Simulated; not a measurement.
Consider Al wire along [100], 9 atoms a period.

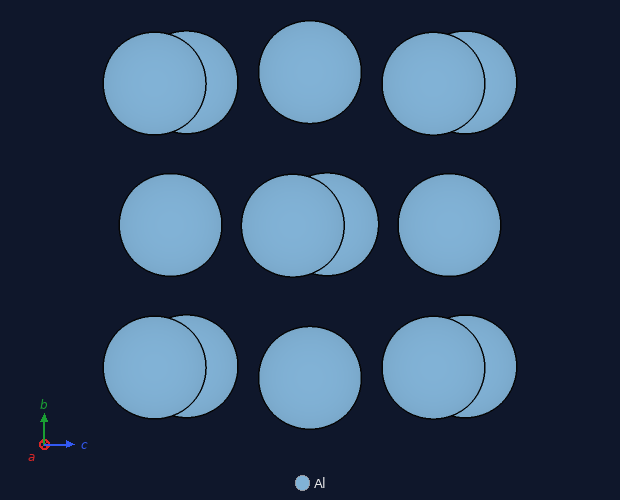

The structure (aluminium light blue). Some periodic images of atoms are drawn too.

The cell holds 9 atoms: 9 Al. Its edges and angles: a = 10.840 Å, b = 10.840 Å, c = 3.836 Å, α = 90.0°, β = 90.0°, γ = 90.0°. Vacuum lies along a and b. The structure's axis is c.

```xyz
9
Lattice="10.8400 0.0000 0.0000 0.0000 10.8400 0.0000 0.0000 0.0000 3.8364" Properties=species:S:1:pos:R:3
Al    3.4789    3.4789    0.0000
Al    3.4789    7.3611    0.0000
Al    5.4200    5.4200    0.0000
Al    7.3611    3.4789    0.0000
Al    7.3611    7.3611    0.0000
Al    3.3300    5.4200    1.9182
Al    5.4200    3.3300    1.9182
Al    5.4200    7.5100    1.9182
Al    7.5100    5.4200    1.9182
```

Method: DFT PBE, plane waves, PAW; bands of a perfect wire; PAW set soft_1. Settings: cutoff 420 eV, 1×1×21 k-mesh, smearing width 0.05 eV, PAW set soft 1.

**Question.** Predict the electronic bands.

The cell holds 27 valence electrons, an odd number, so without spin polarisation at least one band is left partly filled and the system must be a metal. Of the bands kept, 5 cross the Fermi level on this path.

The electronic bands at the labelled points (eV, zero at the Fermi level):

| point | band 11 | band 12 | band 13 | band 14 | band 15 | band 16 | band 17 | band 18 |
| --- | --- | --- | --- | --- | --- | --- | --- | --- |
| Γ | -0.93 | 0.55 | 0.76 | 0.76 | 0.86 | 0.95 | 0.95 | 2.12 |
| Z | -1.89 | -1.69 | -0.39 | -0.39 | 0.49 | 0.49 | 1.08 | 1.08 |

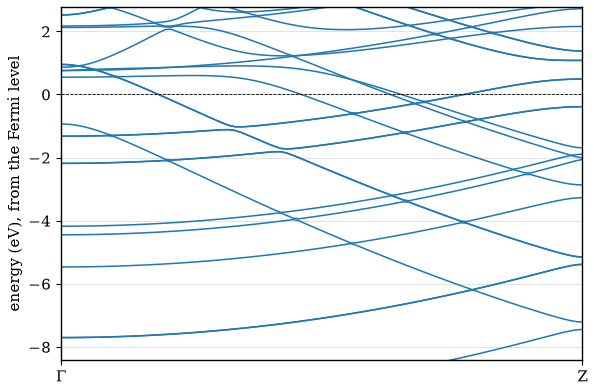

Electronic bands along the path.

The run (SCF, bands and DOS, PBE, Al, 9 atoms, k-mesh 1×1×21, cutoff 420 eV) took 7.3 s on 4 threads of Arm Neoverse V2, shared host.

[Logs are printed without paths, hosts, clocks, repeated set-up lines and the standing remarks that a program may print on its own settings, such as how far it seeks lower states.]

[Hosts, paths, dates, database ids (printed as entryN), source tags and the programs' standing remarks are cut or masked in the printed files.]
